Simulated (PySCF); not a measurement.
Molecule: C₂H₅NO₂Si₂, SMILES N#C[Si@@H]1CO[SiH2]O1.

Vertical TDHF excitations, HF/def2-SVPD, PySCF, at a PBE0-D3(BJ)/def2-SVP geometry (no frequency check), gas phase.

> What does its absorption spectrum look like?

The lowest singlet lies at 6.13 eV (202 nm, f = 0.000); the brightest of the first 10 is S9 at 9.29 eV (133 nm), f = 0.133, mainly HOMO → LUMO+1 (59 %). No singlet lies below 3.1 eV (beyond 400 nm), so at this level no vertical transition falls in the visible.


```tsv
state	E (eV)	λ (nm)	f	main character
S1	6.13	202	0.000	HOMO−4 → LUMO (15 %)
S2	6.80	182	0.001	HOMO−2 → LUMO+1 (9 %)
S3	6.82	182	0.001	HOMO−2 → LUMO+7 (14 %)
S4	8.36	148	0.038	HOMO → LUMO (52 %)
S5	8.68	143	0.005	HOMO−3 → LUMO (22 %)
S6	8.82	141	0.005	HOMO−1 → LUMO+4 (19 %)
S7	8.99	138	0.008	HOMO−1 → LUMO (46 %)
S8	9.03	137	0.007	mixed
S9	9.29	133	0.133	HOMO → LUMO+1 (59 %)
S10	9.69	128	0.128	HOMO−1 → LUMO+1 (23 %)
```

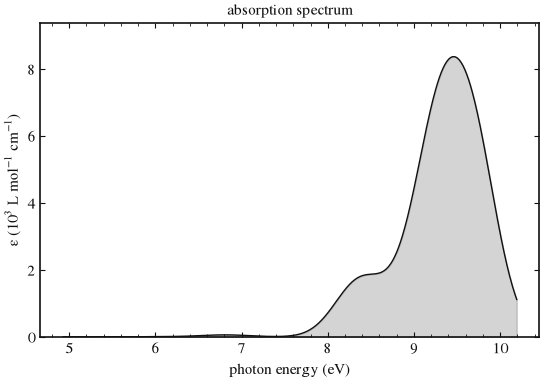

Only the first 10 singlet excitations are included; each is broadened by a Gaussian of 1/e half-width 0.40 eV.

Known limits of this run: one conformer of a flexible molecule; core orbitals are frozen in the response.

Cost: the TDDFT HF/def2-SVPD run behind this (12 atoms in its input) took 53 s on one thread of Arm Neoverse V2, with a peak memory of 0.77 GiB. The host was shared with other jobs.
